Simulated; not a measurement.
# C2H8FNOSi: molecular dynamics, part 2 of 2

Purpose: to follow the molecule's vibrations and see whether its bonds hold. The start is relaxed first. Runs: 150 steps of 1 fs under a Langevin thermostat at 3000 K; 150 steps of 0.25 fs under a Nosé-Hoover thermostat at 300 K. SMILES of the start: NC[SiH](O)CF.

UKS revPBE-D4/cc-pVDZ.

### 7 Positions and forces

Extended XYZ, with forces in eV/Å:

```xyz
14
time_fs=21.0 T=1956 dE=2.2463
N     1.256   -2.188    0.573   -0.084    2.965    1.170
C     0.179   -0.959    0.864    1.508   -1.716    3.188
Si   -0.282    0.340   -0.539    0.228   -3.003   -1.373
O     1.004    0.109   -1.766   -1.057   -1.705    0.773
C    -0.968    1.785    0.377   -1.477    1.488    0.286
F    -0.019    2.076    1.380   -0.143    0.509    0.295
H     1.205   -2.556   -0.378   -0.579    0.050   -0.744
H     2.153   -1.614    0.518   -0.795   -0.769   -0.015
H    -0.688   -1.508    1.426    0.668    0.788   -1.232
H     0.705   -0.463    1.964   -1.187   -0.738   -3.140
H    -1.374   -0.054   -1.567   -0.300   -0.063    0.814
H     0.688   -0.891   -1.941    1.123    2.567    0.125
H    -1.156    2.707   -0.295    0.155   -0.730    0.855
H    -2.028    1.500    0.887    1.940    0.356   -1.002
14
time_fs=43.0 T=1841 dE=3.4677
N     1.459   -1.901    1.026    0.718    0.003   -0.873
C     0.231   -1.026    0.929   -2.316   -0.341    0.857
Si   -0.405    0.185   -0.703    0.791   -0.788    4.517
O     0.882   -0.025   -1.761    0.378    0.312   -1.620
C    -0.918    1.883    0.365   -1.577    1.045   -0.036
F    -0.130    1.997    1.516    0.341   -0.335    0.103
H     1.680   -2.575    0.129   -0.713    2.428    2.378
H     2.330   -1.365    1.337   -1.089   -0.681   -0.978
H    -0.624   -1.831    0.769    1.061    1.152    0.599
H    -0.165   -0.367    2.107    1.520   -1.995   -2.964
H    -1.805   -0.427   -0.501    0.017   -0.054   -1.515
H     1.528   -0.775   -1.896   -1.195    0.650    0.753
H    -1.046    2.990    0.052    0.307   -1.282   -0.576
H    -2.035    1.622    0.722    1.756   -0.113   -0.643
14
time_fs=64.0 T=2101 dE=3.6951
N     1.393   -1.693    1.500   -3.246   -1.877   -3.131
C    -0.061   -1.257    1.002    0.824   -4.193   -3.105
Si   -0.427   -0.066   -0.469    1.739    1.559   -3.346
O     0.843    0.060   -1.862   -0.800   -0.023    2.163
C    -0.669    1.913    0.162   -2.266    0.108    1.490
F    -0.248    1.963    1.574    0.143   -0.034   -1.236
H     1.331   -2.536    0.750    1.676    1.781    1.704
H     1.914   -0.918    1.041    0.569   -0.560   -0.136
H    -0.960   -1.981    1.030    1.527    0.441    0.370
H    -0.264   -0.451    1.488   -1.913    5.311    5.451
H    -1.085   -0.370   -1.734   -2.390   -0.488    0.086
H     1.563   -0.009   -1.227    1.869    0.114   -0.072
H    -0.173    2.734   -0.432    0.403   -0.768    0.217
H    -1.804    2.358    0.237    1.865   -1.369   -0.455
14
time_fs=86.0 T=1650 dE=4.3855
N     1.133   -1.582    1.750   -5.240   -4.332    2.846
C    -0.307   -1.310    1.185    2.489   -0.452    1.889
Si   -0.439   -0.148   -0.423   -0.205    1.118    2.624
O     0.803    0.263   -1.526    0.296   -2.458   -1.952
C    -0.365    1.638    0.113    0.344    1.802   -1.884
F    -0.394    1.970    1.428   -1.087    0.716    1.467
H     0.989   -2.733    1.890    1.902    3.712   -0.628
H     1.866   -1.254    1.226    2.634    0.392   -2.429
H    -0.570   -2.352    0.730   -0.759    1.393    1.004
H    -0.864   -0.966    2.395    0.387   -0.739   -3.897
H    -1.843   -0.666   -0.525   -0.249    0.013   -1.763
H     1.448    1.007   -1.605   -0.954   -0.629    0.586
H     0.684    1.728   -0.185    0.801    0.452    0.472
H    -0.747    2.438   -0.691   -0.359   -0.988    1.666
14
time_fs=107.0 T=3022 dE=3.7490
N     0.923   -1.377    1.959   -0.991   -1.269    1.708
C    -0.396   -1.418    1.081    0.010    0.810    5.549
Si   -0.502   -0.176   -0.248    2.392    2.360   -1.712
O     0.873   -0.060   -1.365   -0.085   -0.004    0.082
C     0.093    1.755    0.299   -6.873   -2.379   -0.572
F    -0.729    1.986    1.490    1.756    0.911   -0.662
H     0.932   -2.338    2.754    0.162    3.135   -3.495
H     1.592   -1.442    1.203    1.518   -0.986    0.045
H    -0.627   -2.468    1.255   -1.310   -0.353   -1.220
H    -1.037   -0.764    1.926    0.270   -1.458   -1.970
H    -1.532   -0.096   -1.320   -1.091   -0.354    0.521
H     0.767    0.932   -1.426    0.755   -0.945   -0.724
H     1.120    1.689    0.213    3.075    0.426    1.304
H    -0.351    2.301   -0.611    0.414    0.107    1.146
14
time_fs=129.0 T=2936 dE=4.0627
N     0.803   -1.167    2.094   -0.437   -2.443   -2.575
C    -0.471   -1.487    1.254    4.146    0.650   -3.828
Si   -0.399    0.015   -0.245   -1.311   -2.743    1.794
O     0.846   -0.644   -1.355   -1.131    0.035   -1.250
C     0.053    1.533    0.876    1.824   -0.763    1.821
F    -0.966    2.114    1.676   -0.543   -1.105   -0.172
H     0.875   -0.703    3.067   -0.706   -2.215   -1.501
H     1.120   -2.137    1.671    1.394    2.185    2.937
H    -0.503   -2.570    0.609    0.358    2.309    2.098
H    -1.360   -1.259    1.649   -4.282    0.577    2.317
H    -2.043    0.070   -0.253    1.131    0.194   -1.223
H     0.666   -1.157   -2.243   -0.128    1.491    2.257
H     0.891    1.003    1.652   -1.582    1.276   -1.885
H     0.396    2.417    0.368    1.267    0.553   -0.790
14
time_fs=150.0 T=2473 dE=5.0512
N     0.717   -1.247    2.224   -2.174   -4.872   -0.292
C    -0.540   -1.314    1.268   -3.715   -2.588    0.308
Si   -0.305    0.082   -0.089    1.082   -0.721    2.417
O     0.460   -0.984   -1.224   -0.057   -1.444    0.980
C     0.167    1.315    1.422   -1.412    1.673    2.631
F    -1.156    2.002    1.657   -0.443   -0.210   -1.465
H     0.260   -0.564    2.802    0.088    0.803    1.434
H     0.640   -2.278    2.948    0.190    3.461   -2.567
H    -0.753   -2.128    0.458    1.373   -0.099    1.573
H    -1.863   -1.764    1.887    3.186    1.779   -1.145
H    -0.869    0.882   -1.143   -1.204    1.057   -0.312
H     0.301   -1.916   -0.808    0.852    1.748   -0.859
H     0.120    1.060    2.583    1.278   -0.660   -2.143
H     0.790    2.214    1.406    0.958    0.073   -0.560
```

On run 1: Against a set 3000 K the second half averages 2752 K with a spread of 501 K. The bonds all hold.

### 8 Run 2

150 steps of 0.25 fs under a Nosé-Hoover thermostat at 300 K, from the relaxed start.

input.yaml

```yaml
crystal:
  periodic: [false, false, false]
  atoms:
    - { symbol: "N", position_ang: [0.913767, -2.252406, 0.185235] }
    - { symbol: C, position_ang: [0.250087, -1.075803, 0.805357] }
    - { symbol: Si, position_ang: [-0.360065, 0.223674, -0.444162] }
    - { symbol: O, position_ang: [0.997699, 0.386773, -1.482082] }
    - { symbol: C, position_ang: [-0.813745, 1.879482, 0.416516] }
    - { symbol: F, position_ang: [0.247584, 2.227164, 1.291092] }
    - { symbol: H, position_ang: [0.22512, -2.725562, -0.422246] }
    - { symbol: H, position_ang: [1.61261, -1.890353, -0.48386] }
    - { symbol: H, position_ang: [-0.584838, -1.4241, 1.45033] }
    - { symbol: H, position_ang: [0.967047, -0.573151, 1.490235] }
    - { symbol: H, position_ang: [-1.5783, -0.241175, -1.230253] }
    - { symbol: H, position_ang: [0.833586, 0.944503, -2.264993] }
    - { symbol: H, position_ang: [-0.974765, 2.720176, -0.29787] }
    - { symbol: H, position_ang: [-1.748888, 1.771679, 1.0155] }
magnetization:
  spin_polarized: true
basis:
  gaussian: { orbitals: cc-pVDZ }
hamiltonian:
  xc: revpbe
  dispersion: d4
md:
  timestep: 0.25
  n_steps: 150
  ensemble: nvt_nose_hoover
  temperature: 300.0
  initial_velocities: maxwell_boltzmann
  seed: 463970
  nose_hoover: { tau: 50.0, chain_length: 3 }
```

Command:

```
dft run input.yaml --threads 4 --pin off --max-ram 5120MiB --backend cpu --events-out ev --progress --plain --runs-dir out
```

What it wrote (excerpt; [...] marks lines left out):

```text
Warning: RAYON_NUM_THREADS=4 ignored (pool sized by the plan → 4); use --threads N
[...]
Functional definition: revPBE
[...]
1531 factors; their error is unknown
[...]
mean field -16332.34440008 eV, -600.2025862425 hartree, gradient 3.8e-5 eV, S^2 0.000000; 0 other end points of the search recorded, 0 dependent functions left out
[...]
reference -16332.34444699 eV, -600.2025879662 hartree; 29, 29 occupied and 99, 99 virtual orbitals, 1531 factors
md step     0: t =     0.00 fs  T =   300.0 K  F+E_penalty+E_count = -16333.21752918 eV  E_kin = 0.465336 eV  conserved = -16332.75219318 eV  (32 SCF iters)
[...]
md step    18: t =     4.50 fs  T =   164.4 K  F+E_penalty+E_count = -16333.00643703 eV  E_kin = 0.254998 eV  conserved = -16332.75184826 eV  (27 SCF iters)
[...]
md step    36: t =     9.00 fs  T =   119.6 K  F+E_penalty+E_count = -16332.93515394 eV  E_kin = 0.185571 eV  conserved = -16332.75171895 eV  (27 SCF iters)
[...]
md step    54: t =    13.50 fs  T =   146.9 K  F+E_penalty+E_count = -16332.97316214 eV  E_kin = 0.227843 eV  conserved = -16332.75173710 eV  (27 SCF iters)
[...]
md step    72: t =    18.00 fs  T =   188.6 K  F+E_penalty+E_count = -16333.03114866 eV  E_kin = 0.292477 eV  conserved = -16332.75195811 eV  (34 SCF iters)
md step    73: t =    18.25 fs  T =   182.8 K  F+E_penalty+E_count = -16333.02163007 eV  E_kin = 0.283486 eV  conserved = -16332.75190807 eV  (34 SCF iters)
```

### 9 The output, continued: dynamics from the start

The log, continued (excerpt; [...] marks lines left out):

```text
md step    74: t =    18.50 fs  T =   175.9 K  F+E_penalty+E_count = -16333.01039602 eV  E_kin = 0.272781 eV  conserved = -16332.75184617 eV  (28 SCF iters)
[...]
md step    93: t =    23.25 fs  T =   171.6 K  F+E_penalty+E_count = -16332.99430416 eV  E_kin = 0.266205 eV  conserved = -16332.75193085 eV  (33 SCF iters)
[...]
md step   112: t =    28.00 fs  T =   167.3 K  F+E_penalty+E_count = -16332.97757835 eV  E_kin = 0.259578 eV  conserved = -16332.75189603 eV  (26 SCF iters)
[...]
md step   131: t =    32.75 fs  T =   186.0 K  F+E_penalty+E_count = -16332.99226464 eV  E_kin = 0.288571 eV  conserved = -16332.75189812 eV  (26 SCF iters)
[...]
md step   149: t =    37.25 fs  T =   119.3 K  F+E_penalty+E_count = -16332.87397564 eV  E_kin = 0.185055 eV  conserved = -16332.75157701 eV  (27 SCF iters)
[...]
Atom 4 at    -0.813541     1.838068     0.465146 Å, force     0.960903     0.950547    -1.410116 eV/Å
Atom 5 at     0.262856     2.314583     1.270813 Å, force    -0.404582    -0.348127     0.104850 eV/Å
Atom 6 at     0.423894    -2.844762    -0.515290 Å, force    -1.101926    -0.145518    -0.126671 eV/Å
Atom 7 at     1.659418    -1.942355    -0.363296 Å, force     0.494337     0.355764     0.146706 eV/Å
Atom 8 at    -0.762597    -1.405593     1.428748 Å, force     1.303973    -0.174844    -0.731417 eV/Å
Atom 9 at     0.905122    -0.687492     1.487909 Å, force    -0.052636     0.129736     0.280233 eV/Å
Atom 10 at    -1.520357    -0.107918    -1.287631 Å, force    -0.395019    -0.301528    -0.143553 eV/Å
Atom 11 at     0.721312     0.474973    -2.490447 Å, force     0.220397     0.069203     1.253403 eV/Å
Atom 12 at    -0.961153     2.627407    -0.352672 Å, force    -0.002314    -0.589720     0.522842 eV/Å
Atom 13 at    -1.757725     1.796700     1.009727 Å, force    -0.472101    -0.077513     0.687376 eV/Å
Dipole moment:    -0.423092    -0.126344    -0.426583 e Å
```

Run time: 10 min. Hardware: 4 threads of Arm Neoverse N1, shared host; peak memory 0.25 GiB.

### 10 The trajectory

The trajectory, every 11 steps (energies from step 0):

```tsv
time (fs)	T (K)	potential energy change (meV/atom)	conserved energy change (meV/atom)
0.0	300	0.0	0.00
2.8	179	13.4	0.04
5.5	159	15.7	0.02
8.2	107	21.5	0.04
11.0	166	15.2	0.02
13.8	145	17.7	0.03
16.5	184	13.6	0.02
19.2	155	17.2	0.04
22.0	187	14.0	0.01
24.8	120	21.9	0.05
27.5	162	17.7	0.02
30.2	154	19.1	0.04
33.0	188	16.0	0.02
35.8	140	22.0	0.03
37.5	121	24.3	0.04
```

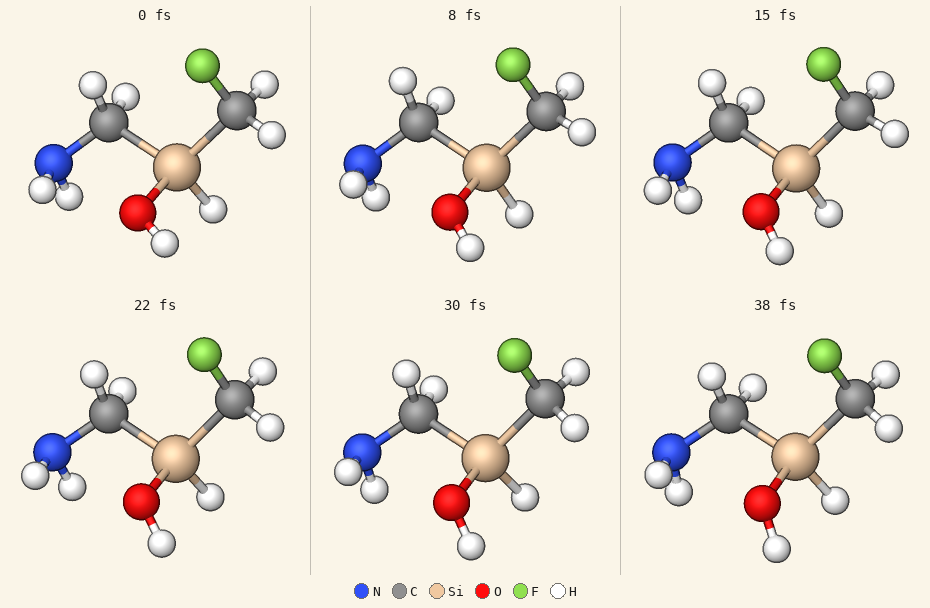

Six frames of the run, seen from a chosen angle. Sticks join atoms within a bonding distance in each frame.

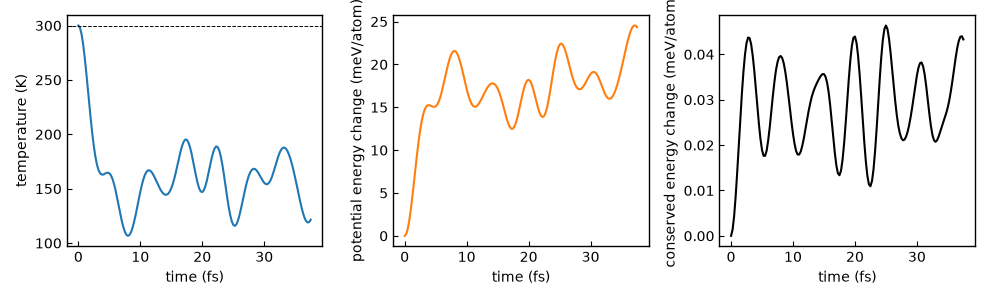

Traces against time; each panel has its own scale. The dashed line is the set temperature.

### 11 Frames from the trajectory

Extended XYZ, with forces in eV/Å:

```xyz
14
time_fs=5.2 T=162 dE=0.2144
N     0.911   -2.281    0.179    0.330    1.268    1.067
C     0.260   -1.072    0.805   -1.304   -0.737    0.425
Si   -0.366    0.208   -0.446    0.933    0.612   -0.248
O     0.979    0.416   -1.477    0.551   -0.365    0.338
C    -0.800    1.879    0.403    0.165    0.032    0.279
F     0.256    2.252    1.302   -0.361   -0.333   -0.270
H     0.240   -2.786   -0.413    0.077    0.296   -0.371
H     1.633   -1.802   -0.389   -0.136   -0.802   -0.548
H    -0.662   -1.371    1.401    0.625   -0.059   -0.256
H     0.923   -0.599    1.562    0.132   -0.059   -0.208
H    -1.494   -0.269   -1.294   -0.555   -0.160   -0.039
H     0.869    0.863   -2.323   -0.233    0.229   -0.338
H    -0.968    2.760   -0.268   -0.170   -0.351    0.071
H    -1.721    1.656    0.997   -0.053    0.430    0.100
14
time_fs=10.8 T=163 dE=0.2165
N     0.912   -2.290    0.192   -0.108    0.459    0.101
C     0.250   -1.082    0.809   -0.120   -0.385   -0.559
Si   -0.364    0.198   -0.451    0.273    0.449   -0.674
O     0.968    0.443   -1.470    0.687    0.231   -1.382
C    -0.783    1.875    0.398   -0.293   -0.253    0.893
F     0.260    2.273    1.309   -0.410   -0.431   -0.515
H     0.276   -2.769   -0.481    0.002    0.382    0.335
H     1.638   -1.890   -0.426    0.055   -0.141   -0.039
H    -0.669   -1.361    1.337   -0.289   -0.514    0.452
H     0.911   -0.637    1.581    0.067    0.054   -0.176
H    -1.523   -0.327   -1.349    0.158    0.201    0.565
H     0.855    0.788   -2.401   -0.113   -0.405    1.218
H    -1.008    2.747   -0.245   -0.029   -0.015   -0.246
H    -1.704    1.647    1.003    0.120    0.368    0.026
14
time_fs=16.0 T=172 dE=0.2087
N     0.914   -2.288    0.208    0.046   -0.262   -0.595
C     0.234   -1.102    0.803   -0.639   -0.417    0.170
Si   -0.359    0.192   -0.462    0.207    0.412    0.337
O     0.969    0.468   -1.473    0.818   -0.505    0.948
C    -0.771    1.867    0.410   -0.513    0.391    0.186
F     0.258    2.288    1.308   -0.119   -0.302   -0.558
H     0.279   -2.686   -0.498   -0.552   -0.344    0.158
H     1.655   -2.013   -0.470    0.115    0.584    0.597
H    -0.703   -1.460    1.366    0.973    0.233   -0.362
H     0.916   -0.660    1.558   -0.121    0.162    0.015
H    -1.533   -0.341   -1.276   -0.026    0.133    0.129
H     0.792    0.695   -2.374   -0.330    0.370   -1.331
H    -1.048    2.720   -0.278    0.410   -0.347    0.127
H    -1.681    1.728    1.029   -0.268   -0.107    0.180
14
time_fs=21.5 T=178 dE=0.2097
N     0.913   -2.292    0.214   -0.606   -0.595   -0.661
C     0.212   -1.127    0.795    1.238    0.616   -0.143
Si   -0.352    0.191   -0.469    0.094    0.361    1.449
O     0.982    0.489   -1.478   -0.110   -0.045   -1.362
C    -0.772    1.863    0.433   -0.895   -0.356    0.525
F     0.254    2.298    1.300    0.292   -0.136   -0.288
H     0.193   -2.663   -0.451    0.747   -0.244    0.095
H     1.703   -2.003   -0.390   -0.241    0.236    0.021
H    -0.599   -1.552    1.373   -0.891   -0.008    0.521
H     0.891   -0.642    1.532   -0.084    0.090    0.025
H    -1.562   -0.322   -1.171   -0.321   -0.008   -0.449
H     0.689    0.627   -2.421    0.407   -0.083    0.862
H    -1.000    2.644   -0.316    0.124    0.370   -0.176
H    -1.698    1.792    1.080    0.246   -0.198   -0.419
14
time_fs=26.8 T=145 dE=0.2712
N     0.905   -2.304    0.211    0.470    0.270    0.740
C     0.208   -1.145    0.789   -0.881   -0.239    1.028
Si   -0.344    0.192   -0.463   -0.722    0.032    1.034
O     0.996    0.509   -1.496   -0.412   -0.282   -0.035
C    -0.787    1.855    0.460    0.353    0.350   -1.405
F     0.254    2.307    1.288    0.332   -0.185    0.167
H     0.231   -2.727   -0.422    0.099   -0.343   -0.737
H     1.708   -1.929   -0.308   -0.077   -0.278   -0.513
H    -0.631   -1.597    1.446    0.555    0.909   -0.756
H     0.850   -0.602    1.517    0.219   -0.158    0.068
H    -1.645   -0.294   -1.165    0.548    0.266   -0.126
H     0.644    0.559   -2.404    0.237    0.084   -0.240
H    -0.919    2.631   -0.366   -0.164   -0.341    0.584
H    -1.702    1.804    1.060   -0.558   -0.085    0.190
14
time_fs=32.2 T=179 dE=0.2337
N     0.901   -2.316    0.216    0.643   -0.329   -0.513
C     0.195   -1.162    0.798    0.754    0.941   -0.814
Si   -0.342    0.195   -0.446    0.013    0.257    0.374
O     1.003    0.524   -1.516   -0.533   -0.347    0.938
C    -0.802    1.848    0.468   -0.107   -0.460   -0.001
F     0.258    2.313    1.277   -0.003   -0.307    0.369
H     0.352   -2.841   -0.509   -0.006    0.654    0.599
H     1.685   -1.911   -0.338   -0.191   -0.275    0.139
H    -0.632   -1.468    1.412   -1.053   -0.465    0.577
H     0.858   -0.606    1.510    0.118   -0.356   -0.146
H    -1.608   -0.202   -1.206    0.216    0.014   -0.150
H     0.668    0.512   -2.421   -0.042    0.047   -0.621
H    -0.883    2.590   -0.331   -0.494    0.565   -0.490
H    -1.781    1.796    1.046    0.683    0.063   -0.261
14
time_fs=37.5 T=121 dE=0.3408
N     0.909   -2.332    0.218    0.312    0.033    0.431
C     0.186   -1.164    0.797   -0.881   -0.131   -0.011
Si   -0.340    0.200   -0.426    0.814    0.616   -0.635
O     0.999    0.534   -1.528   -0.796   -0.386   -0.369
C    -0.814    1.838    0.465    0.961    0.951   -1.410
F     0.263    2.315    1.271   -0.405   -0.348    0.105
H     0.424   -2.845   -0.515   -1.102   -0.145   -0.127
H     1.659   -1.942   -0.363    0.494    0.356    0.147
H    -0.763   -1.406    1.429    1.304   -0.175   -0.731
H     0.905   -0.688    1.488   -0.053    0.130    0.280
H    -1.520   -0.108   -1.288   -0.395   -0.301   -0.144
H     0.721    0.475   -2.490    0.220    0.069    1.253
H    -0.961    2.627   -0.353   -0.002   -0.590    0.523
H    -1.758    1.797    1.010   -0.472   -0.077    0.687
```

Reading of run 2. Against a set 300 K the second half averages 156 K with a spread of 21 K; 19 meV/atom has gone into potential energy, and a thermostat that acts over some 50 fs has not made it up in 38 fs. The conserved energy strays from its start by at most 0.05 meV/atom, 0.3 % of the mean kinetic energy, which is good for a step of 0.25 fs. No bond forms or breaks.

### 12 Outcome

This closing draws on all 2 parts.

| quantity | value |
| --- | --- |
| relaxation of the start | 17 moves, 0.303 eV lower |
| run 1: length | 150 steps of 1 fs |
| run 1: temperature, first and last step | 2786 and 2473 K |
| run 1: temperature, second half | mean 2752 K, from 1650 to 3774 K |
| run 1: potential energy, second half | +277 meV/atom from this run's first step |
| run 1: bonds formed or broken | 0 |
| run 2: length | 150 steps of 0.25 fs |
| run 2: temperature, first and last step | 300 and 121 K |
| run 2: temperature, second half | mean 156 K, from 116 to 189 K |
| run 2: potential energy, second half | +19 meV/atom from this run's first step |
| run 2: largest change of the conserved energy | 0.05 meV/atom |
| run 2: bonds formed or broken | 0 |

In words: Mean temperatures of the second halves: 2752 K, 156 K. No bond formed or broke in any run. 38 fs on 14 atoms is far too short and small for converged averages. The nuclei move classically, without zero-point motion, which matters most for hydrogen.
